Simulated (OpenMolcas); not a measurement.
# Run report: SiH3Br, single-point calculation (part 1 of 3)

System: SiH3Br, SMILES [H][Si]([H])([H])Br.
Method: CCSD[T]/ANO-S-VDZ, RHF (OpenMolcas 26.06).

The geometry comes from this level: GFN2-xTB.

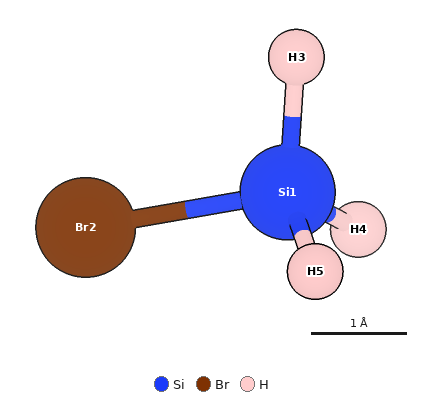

The input geometry (ball-and-stick view, seen at a tilt; atoms are numbered from 1 in the order of the input). Bond lengths as drawn: Br–Si 2.21 Å and H–Si 1.45 Å.

Input file
```
>>> EXPORT MOLCAS_PRINT=2

&GATEWAY
  BasisSet
  Si.ANO-S-VDZ....
  Si1 -0.001670 0.001880 -0.207420 angstrom
  End of Basis
  BasisSet
  Br.ANO-S-VDZ....
  Br2 0.013160 -0.019750 2.002820 angstrom
  End of Basis
  BasisSet
  H.ANO-S-VDZ....
  H3 1.396060 0.010900 -0.606440 angstrom
  H4 -0.707900 1.215780 -0.582090 angstrom
  H5 -0.699650 -1.208820 -0.606880 angstrom
  End of Basis

&SEWARD

&SCF
  PrOrbitals=1 1

&RASSCF
  FileOrb=$Project.ScfOrb
  Spin=1
  Nactel=0 0 0
  Inactive=26
  Ras2=0
  OutOrbitals=Canonical
  OrbListing=NoCore

&MOTRA
  JobIph
  Frozen=14

&CCSDT
  CCT
  Triples=1
  Iterations=50
  Extrapolation=5 4
```

Machine: 1 thread of Arm Neoverse V2, 24 GiB of memory available, shared host.

Run as:
```bash
export MOLCAS_MEM=1860
pymolcas job.inp > job.log
```

The program's output
```
--- Start Module: gateway ---

                                              &GATEWAY

                       available to each process: 1.9 GB of memory, 1 thread

++    Symmetry information:
      ---------------------

                    Character Table for C1

                             E
                    a        1  x, y, xy, Rz, z, xz, Ry, yz, Rx, I
--

++    Basis set information:
      ----------------------

      Basis set label: SI.ANO-S...4S3P.

      Electronic valence basis set:
      ------------------
      Associated Effective Charge  14.000000 au
      Associated Actual Charge     14.000000 au
      Nuclear Model: Point charge

      Shell  nPrim  nBasis  Cartesian Spherical Contaminant
         s      13       4        X
         p      10       3        X

      Basis set label: BR.ANO-S...5S4P1D.

      Electronic valence basis set:
      ------------------
      Associated Effective Charge  35.000000 au
      Associated Actual Charge     35.000000 au
      Nuclear Model: Point charge

      Shell  nPrim  nBasis  Cartesian Spherical Contaminant
         s      17       5        X
         p      15       4        X
         d       9       1                 X

      Basis set label: H.ANO-S...2S.

      Electronic valence basis set:
      ------------------
      Associated Effective Charge   1.000000 au
      Associated Actual Charge      1.000000 au
      Nuclear Model: Point charge

      Shell  nPrim  nBasis  Cartesian Spherical Contaminant
         s       7       2        X
--

++    Molecular structure info:
      -------------------------

                    ************************************************
                    **** Cartesian Coordinates / bohr, angstrom ****
                    ************************************************

     Center  Label                x              y              z                     x              y              z
        1      SI1             -0.003156       0.003553      -0.391967             -0.001670       0.001880      -0.207420
        2      BR2              0.024869      -0.037322       3.784781              0.013160      -0.019750       2.002820
        3      H3               2.638171       0.020598      -1.146006              1.396060       0.010900      -0.606440
        4      H4              -1.337737       2.297491      -1.099991             -0.707900       1.215780      -0.582090
        5      H5              -1.322147      -2.284339      -1.146837             -0.699650      -1.208820      -0.606880

                    ***************************************
                    *    InterNuclear Distances / bohr    *
                    ***************************************

               1 SI1           2 BR2           3 H3            4 H4            5 H5
    1 SI1      0.000000
    2 BR2      4.177042        0.000000
    3 H3       2.746902        5.580803        0.000000
    4 H4       2.746736        5.582924        4.581943        0.000000
    5 H5       2.746637        5.584299        4.582232        4.582096        0.000000

                    *******************************************
                    *    InterNuclear Distances / angstrom    *
                    *******************************************

               1 SI1           2 BR2           3 H3            4 H4            5 H5
    1 SI1      0.000000
    2 BR2      2.210396        0.000000
    3 H3       1.453598        2.953234        0.000000
    4 H4       1.453510        2.954356        2.424660        0.000000
    5 H5       1.453458        2.955084        2.424813        2.424741        0.000000

                    **************************************
                    *    Valence Bond Angles / degree    *
                    **************************************
                          Atom centers                 Phi
                      3 H3       1 SI1      4 H4       113.03
                      3 H3       1 SI1      5 H5       113.05
                      4 H4       1 SI1      5 H5       113.05
--

            Nuclear Potential Energy            152.06154828 au

--- Stop Module: gateway /rc=_RC_ALL_IS_WELL_ ---

--- Start Module: seward ---

                                              &SEWARD

                       available to each process: 1.9 GB of memory, 1 thread

               SEWARD will generate:
                  Multipole Moment integrals up to order  2
                  Kinetic Energy integrals
                  Nuclear Attraction integrals (point charge)
                  One-Electron Hamiltonian integrals
                  Velocity integrals
                  Orbital angular momentum around (  0.0169  -0.0256   2.5865 )
                  Velocity quadrupole around (  0.0169  -0.0256   2.5865 )
                  Two-Electron Repulsion integrals

                   Integrals are discarded if absolute value <: 1.00E-14
                   Integral cutoff threshold is set to       <: 1.00E-16

            Nuclear Potential Energy            152.06154828 au

      Basis set specifications :
      Symmetry species         a
      Basis functions           41

--- Stop Module: seward /rc=_RC_ALL_IS_WELL_ ---
--- Module seward spent 1 second ---

--- Start Module: scf ---

                                                &SCF

                       available to each process: 1.9 GB of memory, 1 thread

++    Input section:
      --------------

      Header of the integral files:

      Cartesian coordinates in angstrom:
      -----------------------------------------------------
      No.  Label        X            Y            Z
      -----------------------------------------------------
       1   SI1       -0.00167000   0.00188000  -0.20742000
       2   BR2        0.01316000  -0.01975000   2.00282000
       3   H3         1.39606000   0.01090000  -0.60644000
       4   H4        -0.70790000   1.21578000  -0.58209000
       5   H5        -0.69965000  -1.20882000  -0.60688000
      -----------------------------------------------------
      Nuclear repulsion energy =  152.06154828
--

++    Orbital specifications:
      -----------------------

      Symmetry species               1
                                     a
      Frozen orbitals                0
      Occupied orbitals             26
      Secondary orbitals            15
      Deleted orbitals               0
      Total number of orbitals      41
      Number of basis functions     41
--

      Molecular charge                           0.000

++    Optimization specifications:
      ----------------------------

      SCF Algorithm: Conventional
      Minimized density differences are used
      Number of density matrices in core                 5
      Maximum number of NDDO SCF iterations            400
      Maximum number of HF SCF iterations              400
      Threshold for SCF energy change             1.00E-09
      Threshold for density matrix                1.00E-04
      Threshold for Fock matrix                   1.50E-04
      Threshold for linear dependence             1.00E-09
      Threshold at which DIIS is turned on        1.50E-01
      Maximum depth in the DIIS procedure                5
      Maximum depth in the BFGS Hessian update          30
      Threshold at which QNR/C2DIIS is turned on  7.50E-02
      Threshold for Norm(delta) (QNR/C2DIIS)      1.00E-03
      All orbitals punched on: SCFORB
--

      Input vectors read from INPORB
      Orbital file label: *Guess orbitals

++ Convergence information
                                   SCF        iterations: Energy and convergence statistics

Iter     Tot. SCF        One-elec.       Two-elec.     Energy      Max Dij or  Max Fij      DNorm      TNorm      AccCon     Time
         Energy          Energy          Energy        Change      Delta Norm                                                in Sec.

 The total and one-electron energies are shifted by a value of      2000. a.u.

   1  -862.928876137 -2283.792490496  1268.802066075   0.00E+00    2.75E-01*   8.72E-02*    9.99E+00   3.00E+02   None         0.
   2  -863.081784958 -2288.473859769  1273.330526526  -1.53E-01*   6.20E-02*   1.98E-02*    1.36E+00   3.01E+02   EDIIS        0.
   3  -863.086544182 -2288.627017056  1273.478924590  -4.76E-03*   9.52E-03*   4.29E-03*    3.54E-01   3.01E+02   c2DIIS       0.
   4  -863.086904706 -2288.431449591  1273.282996600  -3.61E-04*   4.83E-03*   1.94E-03*    4.11E-02   3.01E+02   QNRc2DIIS    0.
   5  -863.086943949 -2288.513591936  1273.365099702  -3.92E-05*   2.60E-03*   4.96E-04*    1.39E-02   3.01E+02   QNRc2DIIS    0.
   6  -863.086950179 -2288.491652171  1273.343153707  -6.23E-06*   2.13E-04    4.76E-05     4.33E-03   3.01E+02   QNRc2DIIS    0.
   7  -863.086950259 -2288.493951343  1273.345452799  -8.03E-08*   1.02E-04    1.63E-05     2.33E-04   3.01E+02   QNRc2DIIS    0.
   8  -863.086950269 -2288.493574664  1273.345076111  -9.36E-09*   3.91E-06    1.30E-06     4.01E-05   3.01E+02   QNRc2DIIS    0.
   9  -863.086950269 -2288.493619296  1273.345120742  -2.86E-11    1.22E-06    3.61E-07     3.83E-04   3.01E+02   QNRc2DIIS    0.

       Convergence after   9 Iterations
--

 *****************************************************************************************************************************
 *                                             SCF/KS-DFT Program, Final results                                             *
 *                                                       Final Results                                                       *
 *****************************************************************************************************************************

::    Total SCF energy                              -2863.0869502686
      One-electron energy                           -4288.4936192958
      Two-electron energy                            1273.3451207425
      Nuclear repulsion energy                        152.0615482847
      Kinetic energy (interpolated)                  2863.6767741327
      Virial theorem                                    0.9997940327
      Total spin, S(S+1)                                0.0000000000
      Total spin, S                                     0.0000000000
      Max non-diagonal density matrix element           0.0000011827
      Max non-diagonal Fock matrix element              0.0000000940

      All orbitals with orbital energies smaller than  E(LUMO)+0.5 are printed

++    Molecular orbitals:
      -------------------

      Title: SCF orbitals

      Molecular orbitals for symmetry species 1: a

          Orbital            1         2         3         4         5         6         7         8         9        10
          Energy         -490.0006  -68.8607  -65.1456  -58.5021  -58.5008  -58.5008   -9.8262   -7.4396   -7.4310   -7.4310
          Occ. No.          2.0000    2.0000    2.0000    2.0000    2.0000    2.0000    2.0000    2.0000    2.0000    2.0000

          Orbital           11        12        13        14        15        16        17        18        19        20
          Energy           -6.2178   -4.3233   -4.3217   -4.3217   -3.1819   -3.1784   -3.1784   -3.1695   -3.1695   -1.0302
          Occ. No.          2.0000    2.0000    2.0000    2.0000    2.0000    2.0000    2.0000    2.0000    2.0000    2.0000

          Orbital           21        22        23        24        25        26        27        28        29        30
          Energy           -0.7638   -0.5449   -0.5449   -0.4829   -0.4173   -0.4173    0.0685    0.1218    0.1310    0.1311
          Occ. No.          2.0000    2.0000    2.0000    2.0000    2.0000    2.0000    0.0000    0.0000    0.0000    0.0000

          Orbital           31        32        33        34        35        36        37
          Energy            0.2267    0.2268    0.2512    0.4019    0.4811    0.4812    0.4841
          Occ. No.          0.0000    0.0000    0.0000    0.0000    0.0000    0.0000    0.0000

--

++    Molecular charges:
      ------------------

      Mulliken charges per centre and basis function type
      ---------------------------------------------------

                SI1     BR2     H3      H4      H5
      1s       2.0000  2.0000  1.1683  1.1684  1.1683
      2s       1.9987  2.0000 -0.0377 -0.0377 -0.0377
      2px      2.0000  2.0000  0.0000  0.0000  0.0000
      2pz      2.0000  2.0000  0.0000  0.0000  0.0000
      2py      2.0000  2.0000  0.0000  0.0000  0.0000
      3s       1.2300  2.0000  0.0000  0.0000  0.0000
      3px      0.7346  2.0000  0.0000  0.0000  0.0000
      3pz      0.4650  2.0000  0.0000  0.0000  0.0000
      3py      0.7346  2.0000  0.0000  0.0000  0.0000
      4s      -0.0095  1.9810  0.0000  0.0000  0.0000
      3d2+     0.0000  2.0000  0.0000  0.0000  0.0000
      3d1+     0.0000  2.0000  0.0000  0.0000  0.0000
      3d0      0.0000  1.9999  0.0000  0.0000  0.0000
      3d1-     0.0000  2.0000  0.0000  0.0000  0.0000
      3d2-     0.0000  2.0000  0.0000  0.0000  0.0000
      4px      0.0436  1.9723  0.0000  0.0000  0.0000
      4pz      0.0741  1.3952  0.0000  0.0000  0.0000
      4py      0.0437  1.9721  0.0000  0.0000  0.0000
      5s       0.0000 -0.0052  0.0000  0.0000  0.0000
      5px      0.0000 -0.0046  0.0000  0.0000  0.0000
      5pz      0.0000 -0.0128  0.0000  0.0000  0.0000
      5py      0.0000 -0.0046  0.0000  0.0000  0.0000
      Total   13.3149 35.2933  1.1306  1.1306  1.1306

      N-E      0.6851 -0.2933 -0.1306 -0.1306 -0.1306

      Total electronic charge=   52.000000

      Total            charge=   -0.000000
--

++    Static properties:
      ------------------

      LoProp Charges per center

                   SI1      BR2      H3       H4       H5
      Nuclear     14.0000  35.0000   1.0000   1.0000   1.0000
      Electronic -13.4962 -35.2620  -1.0806  -1.0806  -1.0806

      Total        0.5038  -0.2620  -0.0806  -0.0806  -0.0806
--

++    Natural Bond Order analysis
      ---------------------------
      Based on LoProp computed density
      -------------------------------------------------------------------------------------
      Atom A       Atom B       Bond Order
      -------------------------------------------------------------------------------------
      NBO located      1.000 non-bonded electrons on atom SI1
      NBO located      1.000 non-bonded electrons on atom SI1
      NBO located      0.999 non-bonded electrons on atom SI1
      NBO located      0.998 non-bonded electrons on atom SI1
      NBO located      0.998 non-bonded electrons on atom SI1
      NBO located      0.982 non-bonded electrons on atom BR2
      NBO located      0.982 non-bonded electrons on atom BR2
      NBO located      0.999 non-bonded electrons on atom BR2
      NBO located      1.000 non-bonded electrons on atom BR2
      NBO located      1.000 non-bonded electrons on atom BR2
      NBO located      1.000 non-bonded electrons on atom BR2
      NBO located      1.000 non-bonded electrons on atom BR2
      NBO located      1.000 non-bonded electrons on atom BR2
      NBO located      1.000 non-bonded electrons on atom BR2
      NBO located      1.000 non-bonded electrons on atom BR2
      NBO located      1.000 non-bonded electrons on atom BR2
      NBO located      1.000 non-bonded electrons on atom BR2
      NBO located      1.000 non-bonded electrons on atom BR2
      NBO located      1.000 non-bonded electrons on atom BR2
      NBO located      1.000 non-bonded electrons on atom BR2
      NBO located      1.000 non-bonded electrons on atom BR2
      The remaining    6.102 electrons are to be considered as diffuse
--

++    Molecular properties:
      ---------------------

      Charge (e):
                      =   -0.0000
      Dipole Moment (debye):
      Origin of the operator (angstrom)=    0.0089   -0.0135    1.3687
                   X= -2.1996E-02               Y=  2.9212E-02               Z= -3.0664E+00           Total=  3.0666E+00
      Quadrupole Moment (debye*angstrom):
      Origin of the operator (angstrom)=    0.0089   -0.0135    1.3687
                  XX= -3.5272E+01              XY= -1.3046E-04              XZ=  2.2747E-02              YY= -3.5272E+01
                  YZ= -2.8649E-02              ZZ= -3.2209E+01
      In traceless form (debye*angstrom)
                  XX= -1.5318E+00              XY= -1.9569E-04              XZ=  3.4121E-02              YY= -1.5309E+00
                  YZ= -4.2974E-02              ZZ=  3.0627E+00
--

--- Stop Module: scf /rc=_RC_ALL_IS_WELL_ ---

--- Start Module: rasscf ---

                                              &RASSCF

                       available to each process: 1.9 GB of memory, 1 thread
```

Time and hardware: the OpenMolcas run behind this (5 atoms in its input) took 3.3 s of wall time on one thread of Arm Neoverse V2. The machine was shared, so the time is rough.
